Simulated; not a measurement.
# MgTl2S2: a trial structure relaxed, part 2 of 3

Aim: relax MgTl2S2 from this start, ThCr2Si2 type (I4/mmm, No. 139), and see where it ends.

DFT PBE, scalar-relativistic, plane waves, PAW.

### 3 Rough relaxation on the coarse mesh

input.yaml

```yaml
crystal:
  lattice:
    - [-2.2308568446, 2.2308568446, 5.8532382557]
    - [2.2308568446, -2.2308568446, 5.8532382557]
    - [2.2308568446, 2.2308568446, -5.8532382557]
  atoms:
    - { symbol: Mg, position: [0.0, 0.0, 0.0] }
    - { symbol: Tl, position: [0.25, 0.75, 0.5] }
    - { symbol: Tl, position: [0.75, 0.25, 0.5] }
    - { symbol: S, position: [0.626, 0.626, 0.0] }
    - { symbol: S, position: [0.374, 0.374, 0.0] }
basis:
  ecutwfc: 420
kpoints:
  mp_grid: { grid: [6, 6, 6] }
hamiltonian:
  xc: pbe
scf:
  occupations: { method: gaussian, width: 0.1 }
  lower_state_search: "off"
output:
  forces: true
  stress: true
  eigenvalues: true
relax:
  adjacent_minimum: "off"
  f_tol: 0.04
  max_steps: 70
  cell: { stress_tol: 0.4 }
```

On the command line:

```sh
dft run input.yaml --threads 1 --pin off --max-ram 2560MiB --backend cpu --events-out ev --progress --plain --runs-dir out
```

What it wrote:

```text
Warning: RAYON_NUM_THREADS=1 ignored (pool sized by the plan → 1); use --threads N
basis.fft_grid_basis auto: the FFT boxes are laid along the combinations [[1, 0, 1], [0, 1, 1], [0, 0, 1]] of the cell's own vectors, 4.462, 4.462 and 6.649 Å long. The dense box has 30×30×45 points. Along the cell's own vectors, as sized, it would have 45×45×45, 2.25 times as many. Of the 16 symmetry operations that the crystal satisfies within crystal.symmetry.tolerance (time reversal apart; of a slab, those that keep its plane) the dense box along the cell's own vectors carries 16, and the one as laid loses 12 of those. basis.fft_grid_basis: typed keeps the cell's own vectors: state it where this run's energies or levels are differenced outside the engine with another run's, or held beside a run that keeps those vectors.
Engine: dft, aarch64-unknown-linux-gnu
Pseudopotentials: kind: paw
Pseudopotential: Mg, paw, valence charge 10, recommended cutoff 420 eV (normal), Mg.paw
Pseudopotential: Tl, paw, valence charge 13, recommended cutoff 420 eV (normal), Tl.paw
Pseudopotential: S, paw, valence charge 6, recommended cutoff 420 eV (normal), S.paw
Functional definition: PBE
  parameter kappa = 0.804
  parameter beta = 0.06672455060314922
  exchange = pbe_x(kappa = kappa, mu = beta*pi^2/3)
  correlation = pbe_c(beta = beta)
Crystal: 5 atoms, lattice volume = 116.520 Å³
Basis set: ecut = 420 eV, 2315 PW (Γ), FFT grids on a1+a3, a2+a3, a3, exchange–correlation on 60×60×90 points (8 copies of the dense FFT grid, shifted against one another)
Bands: 29, of which v1, the nominal top of the filled ones, is band 24 counted from 1 (23 counted from 0)
Symmetry: 16 space group operations
Space group: I4/mmm (ITA 139), of the structure as read, at distance tolerance 4.9e-5 Å
k-points: 30 of 216
Non-local potential: Mg, projectors of the file, l = 0: 3, l = 1: 2, l = 2: 1
Non-local potential: Tl, projectors of the file, l = 0: 2, l = 1: 2, l = 2: 2, l = 3: 1
Non-local potential: S, projectors of the file, l = 0: 2, l = 1: 2, l = 2: 2
PAW form: soft (Blöchl's): semilocal exchange-correlation on the pseudo side does not see the compensation charge
PAW one-centre angular grid: Mg, 110 points (default); XC on 64 Gauss nodes
PAW one-centre angular grid: Tl, 590 points (default); XC on 64 Gauss nodes
PAW one-centre angular grid: S, 110 points (default); XC on 64 Gauss nodes
Initial density: superposition of atomic densities (neutral atoms: chi_scale 0, normalization atom), corrected by the library's trained network
Initial wavefunctions: pseudopotential atomic-orbital guess
Functional: x = pbe(κ = 0.804, μ = 0.2195149727645171), c = pbe(β = 0.06672455060314922)
SCF iter   1: F=—  HF=-26614.200549 eV  |F-HF|=—  |Δ(HF+E_count)|=         —  Δρ=2.58e-3  dr2=2.99e-2  ethr=1.77e-3  ⟨swp⟩=6.5  Hψ=4052  notcnv=0
preconditioner: auto → Kerker (q_TF=auto, 2.353 Å⁻¹)  [metal: Δε(μ)=0.044 eV  Ē_g=10.962 eV  σ=0.100 eV  W_gap=0.24  n_scr=32 (ndim 8)  ℏωp=21.8 eV  f_vac=0.000  D(μ)=3.14/eV (n_scr^D=24)]
SCF iter   2: F=—  HF=-26614.196780 eV  |F-HF|=—  |Δ(HF+E_count)|=   3.77e-3  Δρ=1.53e-3  dr2=1.26e-2  ethr=6.22e-5  ⟨swp⟩=1.0  Hψ=1110  notcnv=0
SCF iter   3: F=—  HF=-26614.194307 eV  |F-HF|=—  |Δ(HF+E_count)|=   2.47e-3  Δρ=4.56e-4  dr2=8.61e-4  ethr=2.62e-5  ⟨swp⟩=2.0  Hψ=1054  notcnv=0
SCF iter   4: F=—  HF=-26614.194079 eV  |F-HF|=—  |Δ(HF+E_count)|=   2.28e-4  Δρ=1.80e-4  dr2=8.88e-5  ethr=1.79e-6  ⟨swp⟩=2.0  Hψ=1604  notcnv=0
SCF iter   5: F=—  HF=-26614.194106 eV  |F-HF|=—  |Δ(HF+E_count)|=   2.66e-5  Δρ=7.29e-5  dr2=1.23e-5  ethr=1.85e-7  ⟨swp⟩=2.0  Hψ=1030  notcnv=0
SCF iter   6: F=—  HF=-26614.194109 eV  |F-HF|=—  |Δ(HF+E_count)|=   2.44e-6  Δρ=2.26e-5  dr2=1.30e-6  ethr=2.55e-8  ⟨swp⟩=2.2  Hψ=1146  notcnv=0
SCF iter   7: F=-26614.194109 eV  HF=-26614.194109 eV  |F-HF|=3.98e-9  |Δ(HF+E_count)|=   1.68e-7  Δρ=6.89e-6  dr2=4.73e-8  ethr=2.08e-10  ⟨swp⟩=4.6  Hψ=3903  notcnv=0
SCF 1 converged in 7 iterations: F = -26614.194109 eV  dr2 = 4.73e-8
relax step   1: F+E_penalty+E_count = -26614.19410869 eV  Δ(F+E_penalty+E_count) = +0.000e0 eV  max|allowed force component| = 1.633e0 eV/Å  Δτ_max = 0.0000 Å  P = +13.869 GPa  Ω = 116.520 Å³  (7 SCF iters, dr2 threshold 1.00e-7 eV, accepted)
Crystal: 5 atoms, lattice volume = 131.735 Å³
Basis set: ecut = 420 eV, 2565 PW (Γ), FFT grids on a1+a3, a2+a3, a3, exchange–correlation on 60×60×90 points (8 copies of the dense FFT grid, shifted against one another)
Initial density: handed on by an earlier stage of this run
Initial wavefunctions: those handed on with the density
iter 1 solved again at ethr=1.36e-4 eV; its pass at ethr=3.10e-3 eV (dr2=6.52e-2 eV) is discarded
SCF iter   1: F=—  HF=-26615.270427 eV  |F-HF|=—  |Δ(HF+E_count)|=         —  Δρ=6.65e-3  dr2=6.56e-2  ethr=1.36e-4  ⟨swp⟩=1.0  Hψ=4993  notcnv=0
preconditioner: auto → Kerker (q_TF=auto, 2.306 Å⁻¹)  [metal: Δε(μ)=0.030 eV  Ē_g=10.543 eV  σ=0.100 eV  W_gap=0.17  n_scr=32 (ndim 8)  ℏωp=20.5 eV  f_vac=0.000  D(μ)=3.34/eV (n_scr^D=24)]
SCF iter   2: F=—  HF=-26615.257205 eV  |F-HF|=—  |Δ(HF+E_count)|=   1.32e-2  Δρ=3.74e-3  dr2=2.31e-2  ethr=1.36e-4  ⟨swp⟩=1.1  Hψ=873  notcnv=0
SCF iter   3: F=—  HF=-26615.251100 eV  |F-HF|=—  |Δ(HF+E_count)|=   6.10e-3  Δρ=5.59e-4  dr2=7.66e-4  ethr=4.82e-5  ⟨swp⟩=2.1  Hψ=1111  notcnv=0
SCF iter   4: F=—  HF=-26615.250925 eV  |F-HF|=—  |Δ(HF+E_count)|=   1.76e-4  Δρ=2.29e-4  dr2=9.17e-5  ethr=1.60e-6  ⟨swp⟩=2.0  Hψ=1563  notcnv=0
SCF iter   5: F=—  HF=-26615.250699 eV  |F-HF|=—  |Δ(HF+E_count)|=   2.26e-4  Δρ=4.53e-5  dr2=5.22e-6  ethr=1.91e-7  ⟨swp⟩=2.0  Hψ=1589  notcnv=0
SCF iter   6: F=—  HF=-26615.250698 eV  |F-HF|=—  |Δ(HF+E_count)|=   9.77e-8  Δρ=2.16e-5  dr2=1.75e-6  ethr=1.04e-9  ⟨swp⟩=6.0  Hψ=3880  notcnv=0
SCF iter   7: F=-26615.250698 eV  HF=-26615.250699 eV  |F-HF|=7.23e-8  |Δ(HF+E_count)|=   8.72e-8  Δρ=7.40e-6  dr2=2.23e-7  ethr=1.04e-9  ⟨swp⟩=3.0  Hψ=3066  notcnv=0
SCF 2 converged in 7 iterations: F = -26615.250698 eV  dr2 = 2.23e-7
relax step   2: F+E_penalty+E_count = -26615.25069845 eV  Δ(F+E_penalty+E_count) = -1.057e0 eV  max|allowed force component| = 7.125e-1 eV/Å  Δτ_max = 0.1116 Å  P = +4.249 GPa  Ω = 131.735 Å³  energy of the carried Pulay correction = -3.118e-3 eV  (7 SCF iters, dr2 threshold 5.00e-7 eV, accepted)
Crystal: 5 atoms, lattice volume = 140.255 Å³
Basis set: ecut = 420 eV, 2733 PW (Γ), FFT grids on a1+a3, a2+a3, a3, exchange–correlation on 60×60×90 points (8 copies of the dense FFT grid, shifted against one another)
iter 1 solved again at ethr=5.16e-5 eV; its pass at ethr=3.10e-3 eV (dr2=2.48e-2 eV) is discarded
SCF iter   1: F=—  HF=-26615.520658 eV  |F-HF|=—  |Δ(HF+E_count)|=         —  Δρ=4.85e-3  dr2=2.54e-2  ethr=5.16e-5  ⟨swp⟩=1.3  Hψ=4559  notcnv=0
preconditioner: auto → Kerker (q_TF=auto, 2.282 Å⁻¹)  [metal: Δε(μ)=0.092 eV  Ē_g=10.284 eV  σ=0.100 eV  W_gap=0.42  n_scr=32 (ndim 8)  ℏωp=19.8 eV  f_vac=0.001  D(μ)=3.03/eV (n_scr^D=14)]
SCF iter   2: F=—  HF=-26615.515885 eV  |F-HF|=—  |Δ(HF+E_count)|=   4.77e-3  Δρ=2.63e-3  dr2=8.29e-3  ethr=5.16e-5  ⟨swp⟩=1.0  Hψ=871  notcnv=0
SCF iter   3: F=—  HF=-26615.513794 eV  |F-HF|=—  |Δ(HF+E_count)|=   2.09e-3  Δρ=3.57e-4  dr2=2.70e-4  ethr=1.73e-5  ⟨swp⟩=2.0  Hψ=1456  notcnv=0
SCF iter   4: F=—  HF=-26615.513807 eV  |F-HF|=—  |Δ(HF+E_count)|=   1.29e-5  Δρ=1.45e-4  dr2=5.90e-5  ethr=5.63e-7  ⟨swp⟩=2.3  Hψ=1217  notcnv=0
SCF iter   5: F=—  HF=-26615.513805 eV  |F-HF|=—  |Δ(HF+E_count)|=   2.57e-6  Δρ=3.89e-5  dr2=6.42e-6  ethr=1.23e-7  ⟨swp⟩=2.1  Hψ=1055  notcnv=0
SCF iter   6: F=—  HF=-26615.513805 eV  |F-HF|=—  |Δ(HF+E_count)|=   4.83e-7  Δρ=1.81e-5  dr2=1.33e-6  ethr=1.34e-8  ⟨swp⟩=2.2  Hψ=1128  notcnv=0
SCF iter   7: F=-26615.513805 eV  HF=-26615.513805 eV  |F-HF|=1.23e-8  |Δ(HF+E_count)|=   6.88e-8  Δρ=5.60e-6  dr2=1.09e-7  ethr=1.04e-9  ⟨swp⟩=5.0  Hψ=3606  notcnv=0
SCF 3 converged in 7 iterations: F = -26615.513805 eV  dr2 = 1.09e-7
relax step   3: F+E_penalty+E_count = -26615.51380511 eV  Δ(F+E_penalty+E_count) = -2.631e-1 eV  max|allowed force component| = 5.116e-1 eV/Å  Δτ_max = 0.1023 Å  P = +0.974 GPa  Ω = 140.255 Å³  energy of the carried Pulay correction = -4.703e-3 eV  (7 SCF iters, dr2 threshold 5.00e-7 eV, accepted)
[... from here on, the SCF cycles and remarks between the steps are left out ...]
relax step   4: F+E_penalty+E_count = -26615.85955441 eV  Δ(F+E_penalty+E_count) = -3.457e-1 eV  max|allowed force component| = 1.114e0 eV/Å  Δτ_max = 0.1950 Å  P = -1.236 GPa  Ω = 145.111 Å³  energy of the carried Pulay correction = -5.561e-3 eV  (8 SCF iters, dr2 threshold 5.00e-7 eV, accepted)
relax step   5: F+E_penalty+E_count = -26615.72899228 eV  Δ(F+E_penalty+E_count) = +1.306e-1 eV  max|allowed force component| = 3.849e0 eV/Å  Δτ_max = 0.1963 Å  P = +1.443 GPa  Ω = 145.211 Å³  energy of the carried Pulay correction = -5.579e-3 eV  (7 SCF iters, dr2 threshold 5.00e-7 eV, rejected (line search))
relax step   6: F+E_penalty+E_count = -26615.97453509 eV  Δ(F+E_penalty+E_count) = -1.150e-1 eV  max|allowed force component| = 1.053e0 eV/Å  Δτ_max = 0.0421 Å  P = -1.031 GPa  Ω = 143.770 Å³  energy of the carried Pulay correction = -5.327e-3 eV  (9 SCF iters, accepted)
relax step   7: F+E_penalty+E_count = -26616.01103533 eV  Δ(F+E_penalty+E_count) = -3.650e-2 eV  max|allowed force component| = 1.263e0 eV/Å  Δτ_max = 0.0982 Å  P = +0.523 GPa  Ω = 142.018 Å³  energy of the carried Pulay correction = -5.019e-3 eV  (7 SCF iters, dr2 threshold 5.00e-7 eV, accepted)
relax step   8: F+E_penalty+E_count = -26616.07042194 eV  Δ(F+E_penalty+E_count) = -5.939e-2 eV  max|allowed force component| = 7.338e-2 eV/Å  Δτ_max = 0.0288 Å  P = -0.180 GPa  Ω = 141.388 Å³  energy of the carried Pulay correction = -4.906e-3 eV  (7 SCF iters, dr2 threshold 5.00e-7 eV, accepted)
relax step   9: F+E_penalty+E_count = -26616.08091727 eV  Δ(F+E_penalty+E_count) = -1.050e-2 eV  max|allowed force component| = 1.229e-1 eV/Å  Δτ_max = 0.0041 Å  P = -0.455 GPa  Ω = 140.950 Å³  energy of the carried Pulay correction = -4.828e-3 eV  (5 SCF iters, dr2 threshold 5.00e-7 eV, accepted)
relax step  10: F+E_penalty+E_count = -26616.12678427 eV  Δ(F+E_penalty+E_count) = -4.587e-2 eV  max|allowed force component| = 1.723e-1 eV/Å  Δτ_max = 0.0198 Å  P = -0.141 GPa  Ω = 135.460 Å³  energy of the carried Pulay correction = -3.824e-3 eV  (7 SCF iters, dr2 threshold 5.00e-7 eV, accepted)
relax step  11: F+E_penalty+E_count = -26616.17649376 eV  Δ(F+E_penalty+E_count) = -4.971e-2 eV  max|allowed force component| = 1.082e-1 eV/Å  Δτ_max = 0.0292 Å  P = +0.494 GPa  Ω = 130.677 Å³  energy of the carried Pulay correction = -2.913e-3 eV  (7 SCF iters, dr2 threshold 5.00e-7 eV, accepted)
relax step  12: F+E_penalty+E_count = -26616.16744480 eV  Δ(F+E_penalty+E_count) = +9.049e-3 eV  max|allowed force component| = 2.422e-1 eV/Å  Δτ_max = 0.0264 Å  P = +0.080 GPa  Ω = 130.359 Å³  energy of the carried Pulay correction = -2.852e-3 eV  (6 SCF iters, dr2 threshold 5.00e-7 eV, rejected (line search))
relax step  13: F+E_penalty+E_count = -26616.18336955 eV  Δ(F+E_penalty+E_count) = -6.876e-3 eV  max|allowed force component| = 1.162e-1 eV/Å  Δτ_max = 0.0085 Å  P = -0.120 GPa  Ω = 132.105 Å³  energy of the carried Pulay correction = -3.189e-3 eV  (8 SCF iters, accepted)
relax step  14: F+E_penalty+E_count = -26616.18573759 eV  Δ(F+E_penalty+E_count) = -2.368e-3 eV  max|allowed force component| = 6.429e-3 eV/Å  Δτ_max = 0.0063 Å  P = +0.019 GPa  Ω = 130.994 Å³  energy of the carried Pulay correction = -2.975e-3 eV  (5 SCF iters, dr2 threshold 5.00e-7 eV, accepted)
relax step  15: F+E_penalty+E_count = -26616.22071632 eV  Δ(F+E_penalty+E_count) = -3.498e-2 eV  max|allowed force component| = 1.436e-2 eV/Å  Δτ_max = 0.0000 Å  P = +0.435 GPa  Ω = 130.994 Å³  stress off target by 1.13e0 GPa  SCF on the basis re-selected at this cell (its energy is not comparable with the rows above)  (6 SCF iters)
relax step  16: F+E_penalty+E_count = -26616.23004638 eV  Δ(F+E_penalty+E_count) = -9.330e-3 eV  max|allowed force component| = 2.169e-2 eV/Å  Δτ_max = 0.0070 Å  P = +0.191 GPa  Ω = 131.605 Å³  energy of the carried Pulay correction = -8.764e-5 eV  (6 SCF iters, dr2 threshold 5.00e-7 eV, accepted)
relax step  17: F+E_penalty+E_count = -26616.23241114 eV  Δ(F+E_penalty+E_count) = -2.365e-3 eV  max|allowed force component| = 1.822e-3 eV/Å  Δτ_max = 0.0074 Å  P = +0.038 GPa  Ω = 132.136 Å³  energy of the carried Pulay correction = -1.639e-4 eV  (5 SCF iters, dr2 threshold 5.00e-7 eV, accepted)
iter 1 solved again at ethr=8.37e-9 eV; its pass at ethr=3.10e-3 eV (dr2=4.02e-6 eV) is discarded
SCF iter   1: F=—  HF=-26616.232595 eV  |F-HF|=—  |Δ(HF+E_count)|=         —  Δρ=3.61e-5  dr2=5.53e-7  ethr=8.37e-9  ⟨swp⟩=3.5  Hψ=6611  notcnv=0
preconditioner: auto → Kerker (q_TF=auto, 2.305 Å⁻¹)  [metal: Δε(μ)=0.018 eV  Ē_g=10.735 eV  σ=0.100 eV  W_gap=0.10  n_scr=32 (ndim 8)  ℏωp=20.4 eV  f_vac=0.000  D(μ)=3.08/eV (n_scr^D=20)]
SCF iter   2: F=—  HF=-26616.232600 eV  |F-HF|=—  |Δ(HF+E_count)|=   4.78e-6  Δρ=1.93e-5  dr2=2.76e-7  ethr=1.15e-9  ⟨swp⟩=2.0  Hψ=1584  notcnv=0
SCF iter   3: F=—  HF=-26616.232603 eV  |F-HF|=—  |Δ(HF+E_count)|=   2.71e-6  Δρ=3.61e-6  dr2=5.57e-8  ethr=5.75e-10  ⟨swp⟩=2.4  Hψ=1243  notcnv=0
SCF iter   4: F=—  HF=-26616.232603 eV  |F-HF|=—  |Δ(HF+E_count)|=   8.76e-9  Δρ=1.86e-6  dr2=4.26e-9  ethr=1.16e-10  ⟨swp⟩=2.2  Hψ=1145  notcnv=0
SCF iter   5: F=-26616.232603 eV  HF=-26616.232603 eV  |F-HF|=5.09e-11  |Δ(HF+E_count)|=   1.47e-8  Δρ=3.01e-7  dr2=2.65e-10  ethr=6.67e-12  ⟨swp⟩=4.2  Hψ=3121  notcnv=0
SCF 18 converged in 5 iterations: F = -26616.232603 eV  dr2 = 2.65e-10
relax step  18: F+E_penalty+E_count = -26616.23260271 eV  Δ(F+E_penalty+E_count) = -1.916e-4 eV  max|allowed force component| = 1.965e-3 eV/Å  Δτ_max = 0.0000 Å  P = +0.036 GPa  Ω = 132.136 Å³  stress off target by 3.89e-2 GPa  SCF on the basis re-selected at this cell (its energy is not comparable with the rows above)  (5 SCF iters)
basis re-selected at this cell: Δ(F+E_penalty+E_count) = -1.916e-4 eV, ΔP = -0.001 GPa vs the last step (what re-selecting the basis moved, of the pressure what is left beyond the Pulay correction that the steps carried, after the strain that the cell walked since its last selection, with what the two solves' SCF thresholds leave and, on support functions, any second-order correction that the steps lacked; it is no measure of the basis error at this ecutwfc). This SCF's stress stands 3.89e-2 GPa from its target on what of the cell is left free (relax.cell.stress_tol is 4.00e-1 GPa) and its largest allowed force component is 1.97e-3 eV/Å (relax.f_tol is 4.00e-2 eV/Å): within both
SCF converged after 5 iterations
Free energy (F): -26616.232603 eV
Harris-Foulkes:  -26616.232603 eV  (|F-HF|=5.09e-11)
Internal energy: -26616.217229 eV  (E = F + TS)
E sigma→0 (E₀):  -26616.224916 eV
Entropy (-TS):   -0.015373 eV (-3.075 meV/atom)
Fermi energy:    7.365930 eV
--- Per-component energies (eV) ---
  E_band       = -415.256273
  E_kinetic    = 951.853460
  E_local      = -4074.419129  (includes V_loc(G=0)·N_el)
  E_nonlocal   = 788.303104
  E_hartree    = 1499.320046
  E_xc         = -682.755374
  E_vxc        = -493.928482  (∫ρ·V_xc dr)
  E_paw        = -21822.054174  (= ΣΔE_a)
  E_vpaw       = -585.705164  (= ΣTr[D̂ρ^β])
  E_aug_tail   = 0.000066  (compensation charges beyond the density's cutoff)
  E_ewald      = -3276.465227
  E_smearing   = -0.015373  (= −TS)
  E_closure    = -0.000000  (closes the sum)
  Σ components = -26616.232603   (vs F -26616.232603, Δ=0.00e0)
--- Forces (eV/Å), atoms counted from 1 ---
  atom   1  Mg    -0.00000000     0.00000000     0.00000000
  atom   2  Tl     0.00000000    -0.00000000     0.00000000
  atom   3  Tl     0.00000000     0.00000000     0.00000000
  atom   4  S      0.00000000     0.00000000    -0.00196533
  atom   5  S      0.00000000     0.00000000     0.00196533
  max |Σ_I F_I| component: 6.94e-18 eV/Å
--- Stress (GPa, compression-positive) ---
        0.035113       0.000000       0.000000
        0.000000       0.035113      -0.000000
        0.000000       0.000000       0.038853
  P = ⅓ Tr σ = 0.0364 GPa (0.364 kbar)
--- Band table (eV; the first three rows and the last of 30) ---
  k-point 0: bands = ["-70.3499", "-37.1130", "-37.1011", "-37.1011", "-7.3253", "-5.3042", "-5.0373", "-4.8872", "-4.5150", "-4.5150", "-4.1042", "-4.0167", "-4.0167", "-3.9576", "-3.8075", "-3.3626", "-1.7886", "3.2834", "3.8162", "3.8162", "5.6532", "5.6532", "5.9782", "6.1753", "6.2160", "8.6539", "8.6539", "8.9022", "10.3053"]
  k-point 1: bands = ["-70.3499", "-37.1130", "-37.1012", "-37.1012", "-7.2547", "-5.1682", "-4.8785", "-4.6643", "-4.5398", "-4.3847", "-4.3423", "-4.0747", "-4.0030", "-3.9223", "-3.8525", "-3.6515", "-1.4115", "2.9901", "3.4252", "3.4776", "3.6592", "4.9258", "6.4287", "6.5842", "7.4259", "8.0281", "9.9824", "10.7845", "11.2451"]
  k-point 2: bands = ["-70.3498", "-37.1130", "-37.1014", "-37.1014", "-7.1216", "-5.0403", "-4.7032", "-4.6514", "-4.5862", "-4.4483", "-4.1435", "-4.1430", "-4.1084", "-3.9756", "-3.8711", "-3.7166", "-0.0851", "2.3608", "2.5943", "2.7893", "3.4233", "4.4814", "5.6223", "6.1775", "7.1262", "8.6741", "8.7917", "10.2761", "11.0487"]
  k-point 29: bands = ["-70.3499", "-37.1130", "-37.1011", "-37.1011", "-7.2929", "-5.3043", "-4.9675", "-4.8878", "-4.5144", "-4.5144", "-4.4881", "-4.0168", "-4.0168", "-3.9578", "-3.8075", "-3.3626", "-0.9302", "1.8572", "3.6943", "3.6943", "5.7807", "5.9491", "6.1102", "6.1102", "8.0651", "8.0651", "8.9176", "9.2694", "10.5233"]
--- Relaxed structure (16 steps of the walk, 14 accepted, 2 SCFs on fresh bases) ---
  F+E_penalty+E_count = -26616.23260271 eV   max|allowed force component| = 1.965e-3 eV/Å   (the final SCF, on the basis selected at the relaxed cell)
  cell:  # Å, volume = 132.1364 Å³
    - [-2.1218944357768397, 2.1218944357768397, 7.336938208122574]
    - [2.1218944357768397, -2.1218944357768397, 7.336938208122574]
    - [2.1218944357768397, 2.1218944357768397, -7.336938208122574]
  atoms:
    - { symbol: Mg, position: [-1.2595719584320477e-18, -1.2595719584320477e-18, 4.1462678208780017e-35] }
    - { symbol: Tl, position: [0.25, 0.75, 0.5] }
    - { symbol: Tl, position: [0.75, 0.25, 0.5] }
    - { symbol: S, position: [0.5755973966821321, 0.5755973966821321, -1.9908184089514254e-34] }
    - { symbol: S, position: [0.4244026033178679, 0.4244026033178679, -1.9535613426644863e-34] }
```

Run time: 1.9 min. Hardware: 1 thread of Arm Neoverse V1, shared host; peak memory 0.42 GiB.

Relaxation path:

| step | energy from step 1 (eV/cell) | largest force component (eV/Å) | pressure (GPa) | volume (Å³) |
| --- | --- | --- | --- | --- |
| 1 | 0.0000 | 1.6328 | 13.87 | 116.52 |
| 2 | -1.0566 | 0.7125 | 4.25 | 131.74 |
| 3 | -1.3197 | 0.5116 | 0.97 | 140.26 |
| 4 | -1.6654 | 1.1145 | -1.24 | 145.11 |
| 5 | -1.5349 | 3.8490 | 1.44 | 145.21 |
| 6 | -1.7804 | 1.0530 | -1.03 | 143.77 |
| 7 | -1.8169 | 1.2635 | 0.52 | 142.02 |
| 8 | -1.8763 | 0.0734 | -0.18 | 141.39 |
| 9 | -1.8868 | 0.1229 | -0.45 | 140.95 |
| 10 | -1.9327 | 0.1723 | -0.14 | 135.46 |
| 11 | -1.9824 | 0.1082 | 0.49 | 130.68 |
| 12 | -1.9733 | 0.2422 | 0.08 | 130.36 |
| 13 | -1.9893 | 0.1162 | -0.12 | 132.11 |
| 14 | -1.9916 | 0.0064 | 0.02 | 130.99 |
| 15 | -2.0266 | 0.0144 | 0.43 | 130.99 |
| 16 | -2.0359 | 0.0217 | 0.19 | 131.60 |
| 17 | -2.0383 | 0.0018 | 0.04 | 132.14 |
| 18 | -2.0385 | 0.0020 | 0.04 | 132.14 |

Step 1 is the start. Steps 15, 18 each repeat the geometry before them on a plane-wave basis chosen anew, so the energy can jump there without any move. Steps 5, 12 were tried and not accepted.

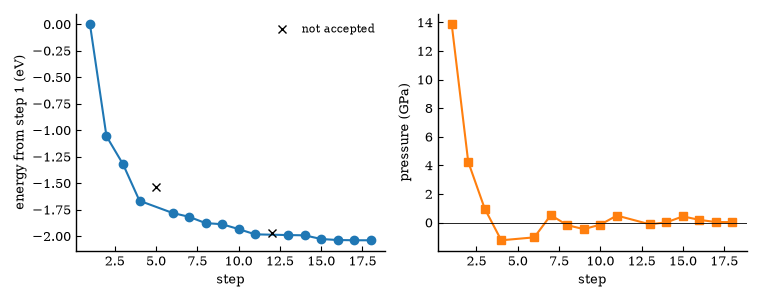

Energy and pressure along the relaxation.

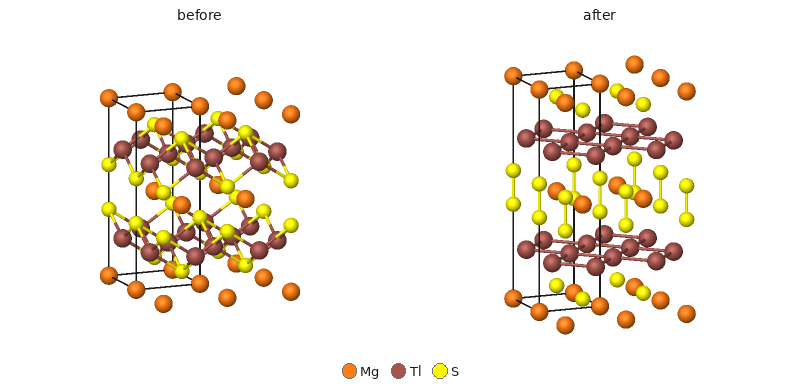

The structure before (left) and after (right) the relaxation, drawn at the same scale.

Lengths and angles in the start's conventional setting:

|  | before | after | change |
| --- | --- | --- | --- |
| a (Å) | 4.462 | 4.244 | -4.9 % |
| b (Å) | 4.462 | 4.244 | -4.9 % |
| c (Å) | 11.706 | 14.674 | +25.3 % |
| volume (Å³/atom) | 23.30 | 26.43 | +13.4 % |
| shortest distance (Å) | 2.662 | 2.219 | -16.6 % |
| space group (0.01 Å) | I4/mmm | I4/mmm | same |

Forces and stress were held to the start's 16 operations: a distortion of lower symmetry was not tested.

[end of part 2 of 3]
